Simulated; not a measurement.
# Rb on W(100): the work function

The potential energy of an electron, averaged over planes parallel to the surface, for a clean slab of W(100) and one with Rb on its upper face (PBE). Zero is each slab's Fermi level.

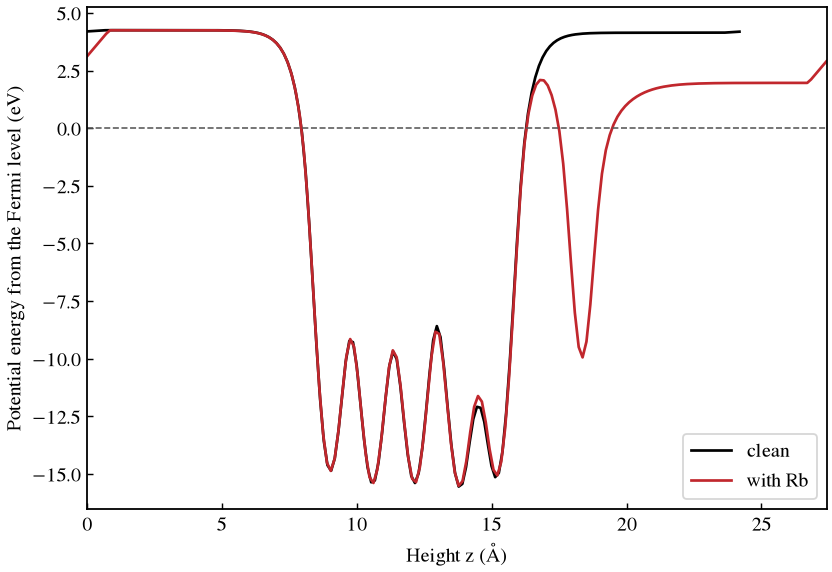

There is one Rb atom to 20.0 Å² of surface. Rb lowers the work function of the covered face from 4.14 to 1.96 eV; the bare lower face of the same slab stays at 4.24 eV. A drop means that the layer carries a dipole with its positive end outwards, of 0.24 e Å for each adsorbate. The slopes at the cell's edges are the counter-step of the dipole correction.

Values given without a source come from calculations.

Wall times of the underlying runs (PBE, cutoff 420 eV), all on 4 threads of Arm Neoverse V1, shared host:

| run | formula | atoms | k-mesh | wall time |
| --- | --- | --- | --- | --- |
| relaxation of atoms | W | 5 | 10×10×1 | 24 s |
| relaxation of atoms and DOS | RbW10 | 22 | 5×5×1 | 5.1 min |
